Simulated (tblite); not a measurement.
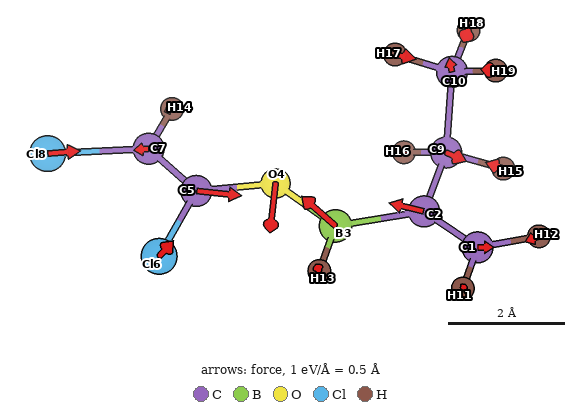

Starting geometry of C6H9BCl2O with the computed forces as red arrows. A ball-and-stick model, seen at a tilt.

These are results of GFN2-xTB geometry optimisation, gas phase (tblite 0.8.0), not measurements. 

Question: Is this structure relaxed? If not, where do the atoms go?

Answer: It isn't relaxed: the largest force vector, on O4, is 2.65 eV/Å. The final displacements have little in common with the starting forces (cosine between the two patterns 0.17). After 115 geometry steps the energy has fallen by 11.2 kcal/mol. The largest move after the best rigid fit is that of Cl8, 0.46 Å. By element the largest moves are Cl 0.46 Å, H 0.44 Å, C 0.34 Å, O 0.25 Å, B 0.15 Å. Among the contacts that change: B3–O4 1.481 → 1.353 Å, O4–C5 1.399 → 1.328 Å, C7–Cl8 1.763 → 1.707 Å, C5–Cl6 1.765 → 1.735 Å. Among the angles between lasting bonds that change: B3–O4–C5 124.6° → 131.2°, C2–B3–O4 119.9° → 116.0°, C2–B3–H13 118.5° → 121.5°.

The GFN2-xTB geometry optimisation behind this (19 atoms in its input) took 1.9 s on one thread of Arm Neoverse N1, with a peak memory of 0.18 GiB. The host was shared, so the time is rough.
